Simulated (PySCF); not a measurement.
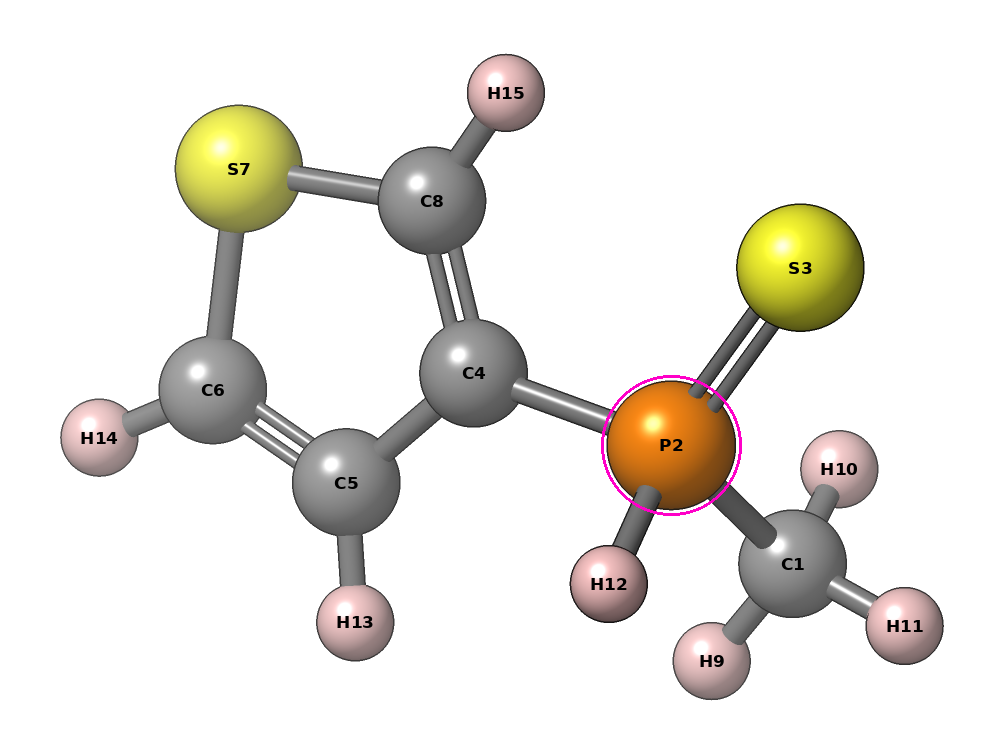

Distant atoms are faded towards the background colour. Circles mark the stereogenic atoms. The computed structure is the end point of a GFN2-xTB optimisation. No frequency run is at hand to confirm it as a minimum.

> Assign CIP descriptors.

P2: R (priorities S3 > C4 > C1 > H12).

Time and hardware: the TDDFT PBE0/def2-SVPD run behind this (15 atoms in its input) needed 49 s on one thread (processor not recorded).
